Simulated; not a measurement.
# NaScSe₂ seen along its three axes

NaScSe₂, tetragonal, space group P4̄m2 (No. 115), a = 4.143 Å and c = 6.672 Å. This is the relaxed structure, by LDA.

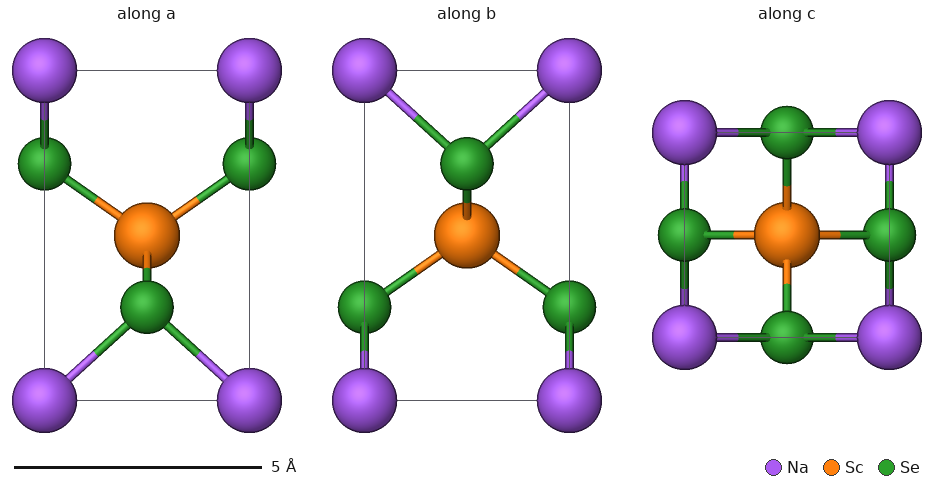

Down c the outline of the cell is a square, 4.14 Å on a side. The other two views show the cell's height c = 6.67 Å.

Atoms that lie behind one another merge in such a view: the 13 balls drawn show at 8 places down a, 8 places down b and 9 places down c.

This arrangement was built for the calculation; it isn't taken from a measured crystal.

Cost of the run (cell relaxation, LDA, NaScSe2, 4 atoms, k-mesh 8×8×4, cutoff 420 eV): 16 s of wall time on 2 threads of Intel Xeon Platinum 8488C (Sapphire Rapids), shared host.
